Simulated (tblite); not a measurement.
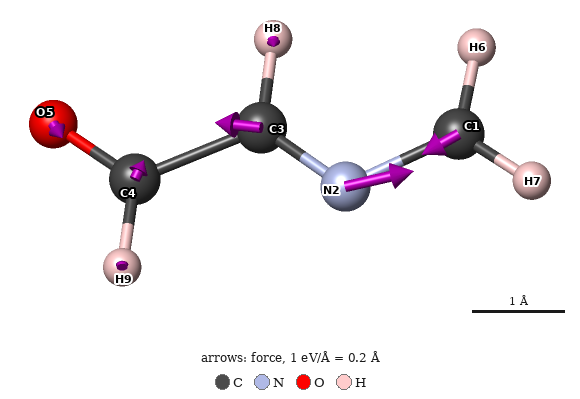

Starting geometry of C$_{3}$H$_{4}$NO (multiplicity 2) with the computed forces as purple arrows. Style: ball-and-stick. Shown at a tilt.

All numbers below come from GFN2-xTB geometry optimisation, gas phase (tblite 0.8.0). 

Is this structure relaxed? If not, where do the atoms go?

Answer. It isn't relaxed: the largest force vector, on N2, is 3.89 eV/Å. The final displacements have little in common with the starting forces (cosine between the two patterns 0.15). The atom that moves furthest after the best rigid fit is H6 (0.72 Å). By element the largest moves are H 0.72 Å, N 0.36 Å, C 0.25 Å, O 0.23 Å. Among the contacts that change: C1–N2 1.365 → 1.265 Å, C3–C4 1.493 → 1.435 Å, N2–C3 1.279 → 1.305 Å, C3–H8 1.112 → 1.087 Å. Among the angles between lasting bonds that change: C1–N2–C3 116.4° → 137.1°, N2–C3–H8 125.7° → 121.2°, C3–C4–O5 120.6° → 124.6°. Among other motions, groups turn about N2–C3 by about 35°. The energy falls by 0.488 eV in 48 geometry steps.

Cost: the GFN2-xTB geometry optimisation behind this (9 atoms in its input) took 0.15 s on one thread of Arm Neoverse V1, with a peak memory of 0.18 GiB. The host was shared with other jobs, which can slow a run.
